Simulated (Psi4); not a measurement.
# Run report: CH$_{4}$BFOSi, excited-state calculation

System: CH$_{4}$BFOSi, SMILES O=CB[SiH2]F.
Method: TDA (PBE0)/6-311+G**, RKS (Psi4 1.11).

The geometry comes from this level: PBE0-D4/def2-TZVP.

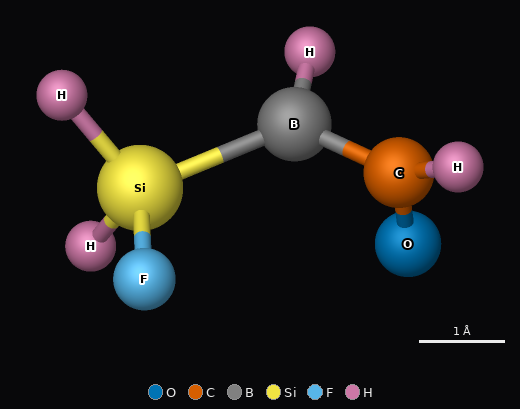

**Figure 1.** The structure (ball-and-stick view, seen at a tilt).

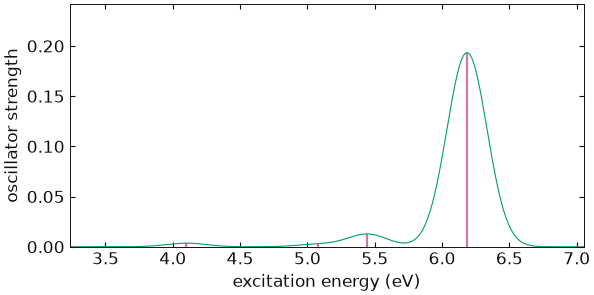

**Figure 2.** Computed excitations as sticks (degenerate states added up, dark ones marked on the axis), with a Gaussian envelope of 0.35 eV full width at half maximum, scaled to the tallest. Of the 4 states the lowest lies at 4.10 eV (f = 0.004); the strongest line is at 6.19 eV, or 200 nm (f = 0.193).

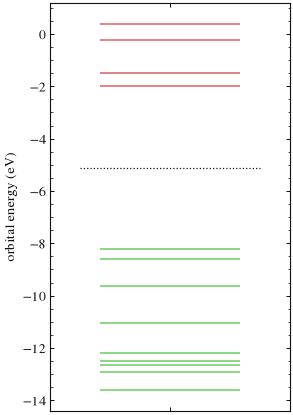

**Figure 3.** Orbital energies near the frontier; the dotted line parts filled from empty levels, and levels within 0.02 eV of each other stand side by side. Highest filled −8.23 eV, lowest empty −2.01 eV, 6.22 eV apart.

These pictures come from the run below.

**Input file (job.py)**
```python
import psi4

psi4.set_memory(1600000000)
psi4.set_num_threads(1)
psi4.core.set_output_file('run.log', False)

mol = psi4.geometry("""
0 1
O     -1.49193878     1.47474227     3.21971537
C     -0.24245186     2.72517404     1.72040666
B      1.18693698     0.35659132     0.93692621
Si    -0.14588686    -1.90408804    -1.78579119
F     -2.57153931    -0.65989236    -3.13637845
H     -0.49586414     4.77155846     1.47115179
H      3.04000242    -0.16043775     2.11970579
H      1.82169598    -2.27258464    -3.76414547
H     -0.93390265    -4.41836865    -0.81428299
units bohr
symmetry c1
""")

psi4.set_options({
    'basis': '6-311+G**',
    'puream': True,
    'scf_type': 'pk',
    'dft_radial_points': 99,
    'dft_spherical_points': 590,
    'save_jk': True,
})

from psi4.driver.procrouting.response.scf_response import tdscf_excitations
E, wfn = psi4.energy('pbe0', return_wfn=True)
states = tdscf_excitations(wfn, states=4, tda=True)
for k, s in enumerate(states, 1):
    print(f"root {k}: {s['EXCITATION ENERGY'] * 27.211386:.4f} eV  f = {s['OSCILLATOR STRENGTH (LEN)']:.4f}  {s['SYMMETRY']}")
print(f'total energy {E:.8f} hartree = {E * 27.211386:.5f} eV')
```

Launch command:
```bash
python job.py
```

**The program's output**
```
=> Loading Basis Set <=

    Name: 6-311+G**
    Role: ORBITAL
    Keyword: BASIS

         ---------------------------------------------------------
                                   SCF
                              RKS Reference
                        1 Threads,   1525 MiB Core
         ---------------------------------------------------------

  ==> Geometry <==

    Molecular point group: c1
    Full point group: C1

    Geometry (in Bohr), charge = 0, multiplicity = 1:

       Center              X                  Y                   Z               Mass
    ------------   -----------------  -----------------  -----------------  -----------------
         O           -0.789986469324     1.560145882546     3.531717431965    15.994914619570
         C            0.459500450676     2.810577652546     2.032408721965    12.000000000000
         B            1.888889290676     0.441994932546     1.248928271965    11.009305360000
         SI           0.556065450676    -1.818684427454    -1.473789128035    27.976926534650
         F           -1.869586999324    -0.574488747454    -2.824376388035    18.998403162730
         H            0.206088170676     4.856962072546     1.783153851965     1.007825032230
         H            3.741954730676    -0.075034137454     2.431707851965     1.007825032230
         H            2.523648290676    -2.187181027454    -3.452143408035     1.007825032230
         H           -0.231950339324    -4.332965037454    -0.502280928035     1.007825032230

  Running in c1 symmetry.

  Rotational constants: A =      0.26599  B =      0.07895  C =      0.06915 [cm^-1]
  Rotational constants: A =   7974.16957  B =   2366.78072  C =   2073.20808 [MHz]
  Nuclear repulsion =  199.769579646409113

  Charge       = 0
  Multiplicity = 1
  Electrons    = 46
  Nalpha       = 23
  Nbeta        = 23

  ==> Algorithm <==

  SCF Algorithm Type is PK.
  DIIS enabled.
  MOM disabled.
  Fractional occupation disabled.
  Guess Type is SAD.
  Energy threshold   = 1.00e-06
  Density threshold  = 1.00e-06
  Integral threshold = 1.00e-12

  ==> Primary Basis <==

  Basis Set: 6-311+G**
    Blend: 6-311+G**
    Number of shells: 70
    Number of basis functions: 142
    Number of Cartesian functions: 147
    Spherical Harmonics?: true
    Max angular momentum: 2

  ==> DFT Potential <==

   => LibXC <=

    Version 7.1.2

   => Composite Functional: PBE0 <=

    PBE0 Hyb-GGA Exchange-Correlation Functional

    Deriv               =              1
    GGA                 =           TRUE
    Meta                =          FALSE

    Exchange Hybrid     =           TRUE
    MP2 Hybrid          =          FALSE

   => Exchange Functionals <=

    0.7500   Perdew, Burke & Ernzerhof

   => Exact (HF) Exchange <=

    0.2500               HF

   => Correlation Functionals <=

    1.0000   Perdew, Burke & Ernzerhof

   => LibXC Density Thresholds  <==

    XC_HYB_GGA_XC_PBEH:  1.00E-15

   => Molecular Quadrature <=

    Radial Scheme          =       TREUTLER
    Pruning Scheme         =           NONE
    Nuclear Scheme         =       TREUTLER

    Blocking Scheme        =         OCTREE
    BS radius alpha        =              1
    Pruning alpha          =              1
    Radial Points          =             99
    Spherical Points       =            590
    Total Points           =         503260
    Total Blocks           =           3591
    Max Points             =            256
    Max Functions          =            135
    Weights Tolerance      =       1.00E-15

  ==> Integral Setup <==

  Using in-core PK algorithm.
   Calculation information:
      Number of atoms:                   9
      Number of AO shells:              70
      Number of primitives:            125
      Number of atomic orbitals:       147
      Number of basis functions:       142

      Integral cutoff                 1.00e-12
      Number of threads:                 1

  Performing in-core PK
  Using 103093562 doubles for integral storage.
  We computed 2572013 shell quartets total.
  Whereas there are 3088855 unique shell quartets.

  ==> DiskJK: Disk-Based J/K Matrices <==

    J tasked:                  Yes
    K tasked:                  Yes
    wK tasked:                  No
    Memory [MiB]:             1029
    Schwarz Cutoff:          1E-12

  Cached 7.2% of DFT collocation blocks in 0.106 [GiB].

  Minimum eigenvalue in the overlap matrix is 3.1928741483E-04.
  Reciprocal condition number of the overlap matrix is 3.6911381807E-05.
    Using symmetric orthogonalization.

  ==> Pre-Iterations <==

  SCF Guess: Superposition of Atomic Densities via on-the-fly atomic UHF (no occupation information).

   -------------------------
    Irrep   Nso     Nmo
   -------------------------
     A        142     142
   -------------------------
    Total     142     142
   -------------------------

  ==> Iterations <==

                        Total Energy        Delta E     RMS |[F,P]|

   @RKS iter SAD:  -528.83303266727762   -5.28833e+02   0.00000e+00
   @RKS iter   1:  -529.42741688471233   -5.94384e-01   4.68619e-03 ADIIS/DIIS
   @RKS iter   2:  -529.34553727552134    8.18796e-02   5.87586e-03 ADIIS/DIIS
   @RKS iter   3:  -529.58371518058493   -2.38178e-01   1.81077e-03 ADIIS/DIIS
   @RKS iter   4:  -529.60857333732019   -2.48582e-02   5.30475e-04 ADIIS/DIIS
   @RKS iter   5:  -529.61041438482482   -1.84105e-03   1.79056e-04 ADIIS/DIIS
   @RKS iter   6:  -529.61061855648120   -2.04172e-04   3.58586e-05 DIIS
   @RKS iter   7:  -529.61063057768774   -1.20212e-05   6.39034e-06 DIIS
   @RKS iter   8:  -529.61063091292283   -3.35235e-07   2.04609e-06 DIIS
   @RKS iter   9:  -529.61063096435748   -5.14347e-08   4.26540e-07 DIIS
  Energy and wave function converged.

  ==> Post-Iterations <==

   Electrons on quadrature grid:
      Ntotal   =   46.0000001207 ; deviation = 1.207e-07

    Orbital Energies [Eh]
    ---------------------

    Doubly Occupied:

       1A    -66.268677     2A    -24.751234     3A    -19.267585
       4A    -10.336986     5A     -6.806646     6A     -5.354582
       7A     -3.691389     8A     -3.687493     9A     -3.686823
      10A     -1.214923    11A     -1.139486    12A     -0.667420
      13A     -0.603045    14A     -0.564514    15A     -0.500602
      16A     -0.475254    17A     -0.464749    18A     -0.459936
      19A     -0.447928    20A     -0.406361    21A     -0.354623
      22A     -0.316202    23A     -0.302550

    Virtual:

      24A     -0.073716    25A     -0.055240    26A     -0.008879
      27A      0.014402    28A      0.028122    29A      0.035112
      30A      0.044649    31A      0.049526    32A      0.071319
      33A      0.073011    34A      0.076404    35A      0.084595
      36A      0.103084    37A      0.112974    38A      0.122878
      39A      0.132423    40A      0.141950    41A      0.162662
      42A      0.183773    43A      0.187703    44A      0.218264
      45A      0.242775    46A      0.254177    47A      0.261309
      48A      0.278963    49A      0.288518    50A      0.294691
      51A      0.305360    52A      0.313834    53A      0.317715
      54A      0.324603    55A      0.380955    56A      0.395162
      57A      0.406054    58A      0.416812    59A      0.431039
      60A      0.438472    61A      0.461854    62A      0.504861
      63A      0.547009    64A      0.563675    65A      0.591002
      66A      0.603097    67A      0.634697    68A      0.669115
      69A      0.684180    70A      0.760252    71A      0.783771
      72A      0.814215    73A      0.831262    74A      0.906133
      75A      0.931331    76A      0.969272    77A      1.079937
      78A      1.092407    79A      1.106603    80A      1.156098
      81A      1.204953    82A      1.221446    83A      1.248952
      84A      1.274582    85A      1.294778    86A      1.300899
      87A      1.325297    88A      1.390910    89A      1.424285
      90A      1.435905    91A      1.489291    92A      1.506009
      93A      1.531876    94A      1.563153    95A      1.607494
      96A      1.665501    97A      1.691985    98A      1.728326
      99A      1.780295   100A      1.828647   101A      1.958453
     102A      1.971777   103A      2.003444   104A      2.066813
     105A      2.126207   106A      2.151747   107A      2.182268
     108A      2.304242   109A      2.535135   110A      2.575871
     111A      2.634997   112A      2.637414   113A      2.665396
     114A      2.706545   115A      2.754459   116A      2.856309
     117A      3.012272   118A      3.165809   119A      3.306799
     120A      3.474756   121A      3.603456   122A      3.807767
     123A      3.811501   124A      3.863766   125A      3.867047
     126A      3.887399   127A      4.176600   128A      5.008533
     129A      5.113987   130A      5.636461   131A      5.713639
     132A      6.379910   133A      6.396922   134A      6.418247
     135A     11.475930   136A     11.507886   137A     11.538968
     138A     14.609162   139A     23.958763   140A     50.003867
     141A     66.958925   142A    141.321443

    Final Occupation by Irrep:
              A
    DOCC [    23 ]
    NA   [    23 ]
    NB   [    23 ]

  @RKS Final Energy:  -529.61063096435748

   => Energetics <=

    Nuclear Repulsion Energy =            199.7695796464091131
    One-Electron Energy =               -1127.9733443363534207
    Two-Electron Energy =                 436.8988566995687961
    DFT Exchange-Correlation Energy =     -38.3057229739819434
    Empirical Dispersion Energy =           0.0000000000000000
    VV10 Nonlocal Energy =                  0.0000000000000000
    Total Energy =                       -529.6106309643574832

Computation Completed

Properties will be evaluated at   0.000000,   0.000000,   0.000000 [a0]

Properties computed using the SCF density matrix

 Multipole Moments:

 ------------------------------------------------------------------------------------
     Multipole            Electronic (a.u.)      Nuclear  (a.u.)        Total (a.u.)
 ------------------------------------------------------------------------------------

 L = 1.  Multiply by 2.5417464519 to convert [e a0] to [Debye]
 Dipole X            :         -2.3377592            3.0799316            0.7421724
 Dipole Y            :          1.3788964           -0.8155912            0.5633052
 Dipole Z            :         -0.8249017            0.9008352            0.0759335
 Magnitude           :                                                    0.9348254

 ------------------------------------------------------------------------------------

	total time  =         22 seconds =       0.37 minutes

******************************************************************************************
**********                               WARNING                                **********
**********       The names of excited state variables changed between 1.5       **********
**********     and 1.6. For a quick solution, remove the symmetry specifier     **********
**********   from the variable name. For full details, see 'Notes on Psivars'   **********
**********                        in the documentation.                         **********
******************************************************************************************

         ---------------------------------------------------------
                         TDSCF excitation energies
         ---------------------------------------------------------

  ==> Options <==

     Residual threshold  : 1.0000e-04
     Initial guess       : denominators
     Reference           : RHF
     Solver type         : TDA (Davidson)

  ==> Requested Excitations <==

      4 singlet states with A symmetry

  ==> Seeking the lowest 4 singlet states with A symmetry

                         Generalized Davidson Solver

  ==> Options <==

    Max number of iterations        = 60
    Eigenvector tolerance           = 1.0000e-04
    Max number of expansion vectors = 800

  => Iterations <=
                           Max[D[value]]     Max[|R|]   # vectors
  DavidsonSolver iter   1:   2.44142e-01  6.67321e-02     16
  DavidsonSolver iter   2:   1.33281e-02  4.37309e-02     20
  DavidsonSolver iter   3:   3.15066e-03  1.64944e-02     24
  DavidsonSolver iter   4:   3.26892e-04  4.61229e-03     28
  DavidsonSolver iter   5:   3.75920e-05  1.10800e-03     32
  DavidsonSolver iter   6:   1.82443e-06  2.25463e-04     36
  DavidsonSolver iter   7:   4.95277e-08  3.92146e-05     37      Converged

******************************************************************************************
**********                               WARNING                                **********
**********  Length-gauge rotatory strengths are **NOT** gauge-origin invariant  **********
******************************************************************************************

                                    Excitation Energy         Total Energy        Oscillator Strength             Rotatory Strength
     #   Sym: GS->ES (Trans)        au              eV              au          au (length)    au (velocity)    au (length)    au (velocity)
    ---- -------------------- --------------- --------------- --------------- --------------- --------------- --------------- ---------------
     1        A->A (1 A)       0.15068         4.10031        -529.45995       0.0036          0.0011         -0.0035         -0.0108
     2        A->A (1 A)       0.18651         5.07517        -529.42412       0.0025          0.0025          0.0193          0.0151
     3        A->A (1 A)       0.20008         5.44455        -529.41055       0.0127          0.0032         -0.1111         -0.0294
     4        A->A (1 A)       0.22730         6.18507        -529.38333       0.1934          0.0507          0.1421          0.0411

Contributing excitations
Only contributions with abs(coeff) > 1.00e-01 will be printed:

Excited State    1 (1 A):   0.15068 au   302.38 nm f = 0.0036
  Sums of squares: Xssq =  1.000000e+00
     22a  ->  24a     0.407523 (16.607%)
     23a  ->  24a    -0.895226 (80.143%)
     23a  ->  25a     0.108743 ( 1.183%)

Excited State    2 (1 A):   0.18651 au   244.30 nm f = 0.0025
  Sums of squares: Xssq =  1.000000e+00
     22a  ->  24a     0.709033 (50.273%)
     23a  ->  24a     0.246598 ( 6.081%)
     23a  ->  25a    -0.646251 (41.764%)

Excited State    3 (1 A):   0.20008 au   227.72 nm f = 0.0127
  Sums of squares: Xssq =  1.000000e+00
     22a  ->  24a    -0.290104 ( 8.416%)
     22a  ->  25a    -0.766325 (58.725%)
     23a  ->  24a    -0.206884 ( 4.280%)
     23a  ->  25a    -0.508552 (25.863%)

Excited State    4 (1 A):   0.22730 au   200.46 nm f = 0.1934
  Sums of squares: Xssq =  1.000000e+00
     20a  ->  24a     0.204337 ( 4.175%)
     20a  ->  25a     0.153174 ( 2.346%)
     22a  ->  24a     0.444105 (19.723%)
     22a  ->  25a    -0.555092 (30.813%)
     23a  ->  24a     0.245078 ( 6.006%)
     23a  ->  25a     0.478673 (22.913%)
     23a  ->  26a     0.265148 ( 7.030%)

******************************************************************************************
**********                               WARNING                                **********
**********       The names of excited state variables changed between 1.5       **********
**********     and 1.6. For a quick solution, remove the symmetry specifier     **********
**********   from the variable name. For full details, see 'Notes on Psivars'   **********
**********                        in the documentation.                         **********
******************************************************************************************
```

**Standard output**
```
root 1: 4.1003 eV  f = 0.0036  A
root 2: 5.0752 eV  f = 0.0025  A
root 3: 5.4446 eV  f = 0.0127  A
root 4: 6.1851 eV  f = 0.1934  A
total energy -529.61063096 hartree = -14411.43931 eV
```

**Results in brief**

```csv
quantity,value
outcome,converged
total energy,−529.610631 hartree
basis functions,142
HOMO,−8.23 eV
LUMO,−2.01 eV
dipole moment,2.38 D
lowest excitation,4.10 eV
hardware,"1 thread of AMD EPYC (Zen 5), 16 GiB of memory available, shared host"
wall time,89 s
peak memory,1.1 GiB
```
